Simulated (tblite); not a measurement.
```xyz
20
charge 0, multiplicity 1
F     2.7684    0.0476    2.1810
C     2.9760   -0.3160    0.9177
F     4.2688   -0.5113    0.6947
C     1.9938   -0.4542    0.0354
F     2.3136   -0.8287   -1.2197
C     0.5502   -0.2190    0.2977
C    -0.3849   -1.3621   -0.1655
C    -1.1179   -0.3952   -1.1024
C    -2.2699    0.3847   -0.4497
C    -1.3019    1.5316   -0.1047
C    -0.1429    0.7315   -0.7090
H     0.4285    0.0760    1.3400
H    -0.9889   -1.8070    0.6221
H     0.1467   -2.1494   -0.6959
H    -1.2648   -0.7235   -2.1270
H    -2.7191   -0.1120    0.4079
H    -3.0576    0.6670   -1.1442
H    -1.2007    1.7627    0.9541
H    -1.5122    2.4516   -0.6455
H     0.5097    1.2363   -1.4156
```

What structure does this define?

Formula C8H9F3. SMILES: `FC(F)=C(F)[C@@H]1C[C@H]2CC[C@H]21`. Independent rings (smallest set): 2 of 4 members. Among its groups: alkene, C–F bond. The point group is C1. Coordination, clear cases only: 2 C trigonal planar.

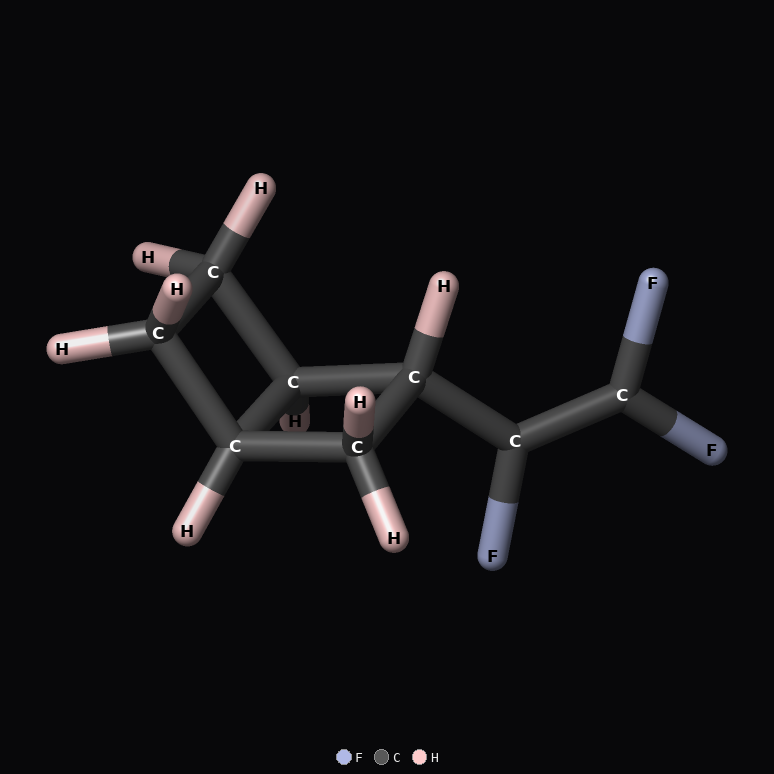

(Drawn from a calculation with tblite.)

The GFN2-xTB harmonic vibrations run behind this (20 atoms in its input) took 1.2 s of wall time on 2 threads of Intel Xeon, with a peak memory of 0.18 GiB. The host was shared, so the time is rough.
